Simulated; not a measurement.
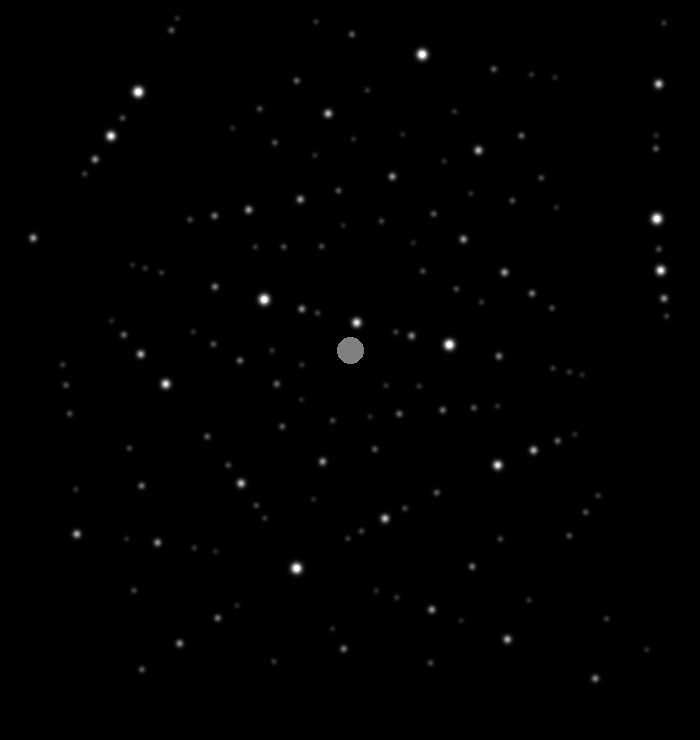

Simulated back-reflection Laue pattern (white X-rays, 0.45 to 2.2 Å, flat plate covering ±45° about the beam, kinematic intensities, seen from the source).

> What symmetry does the pattern show?

m: one mirror line.

The crystal is ThSiAu, space group P-6m2 (No. 187), a = 4.243 Å, c = 4.075 Å (hexagonal axes). Structure: coordinates from a relaxation at fixed volume with DFT LDA, scalar-relativistic, plane waves, PAW.

The direction [101] points towards the source.

Run time: the LDA fixed-volume relaxation behind this (3 atoms in its input) took 12 s of wall time on 4 threads (processor not recorded). The program was a development build.
